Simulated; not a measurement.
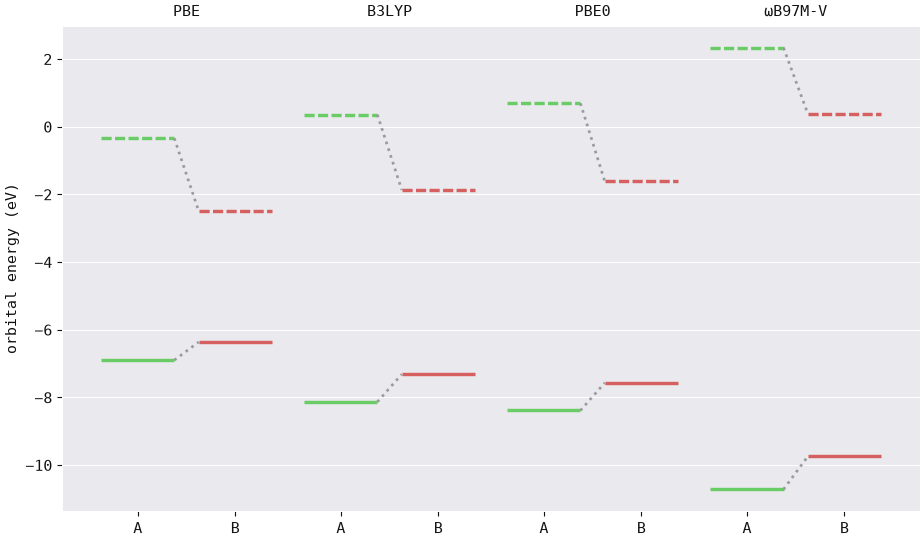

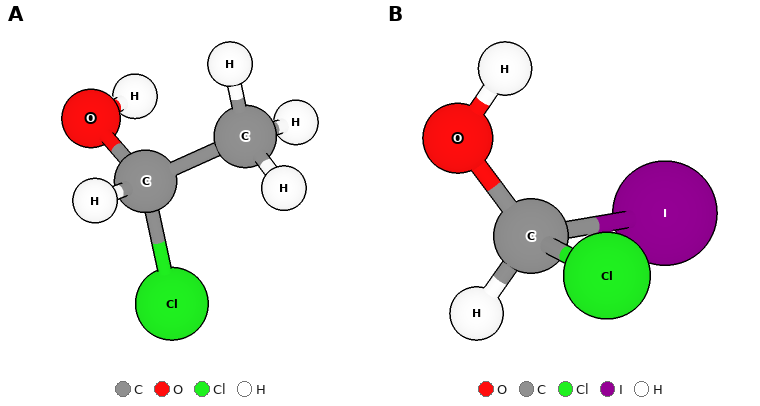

One change: A, C₂H₅ClO (SMILES C[C@@H](O)Cl), becomes B, CH₂ClIO (SMILES O[C@H](Cl)I). CH₃ on C is replaced by I. HOMO (solid) and LUMO (dashed) computed in def2-TZVPP at PBE0-D4/def2-TZVP geometries, both minima by their frequencies, gas phase. Empty levels above zero depend strongly on the basis.

What does the change do to HOMO and LUMO?

PBE: the HOMO rises by 0.54 eV, the LUMO falls by 2.15 eV, and the separation goes from 6.56 to 3.87 eV. B3LYP: the HOMO rises by 0.82 eV, the LUMO falls by 2.22 eV, and the separation goes from 8.49 to 5.45 eV. PBE0: the HOMO rises by 0.82 eV, the LUMO falls by 2.31 eV, and the separation goes from 9.08 to 5.95 eV. ωB97M-V: the HOMO rises by 0.98 eV, the LUMO falls by 1.95 eV, and the separation goes from 13.05 to 10.12 eV.

Do the functionals agree on the effect?

They agree on the direction for both levels; the HOMO shift lies between 0.54 and 0.98 eV and the LUMO shift between −2.31 and −1.95 eV, while the separations themselves differ by up to 6.5 eV between functionals.

Caveats: core potentials past krypton; spin-orbit coupling is left out, and with I it can shift these values.
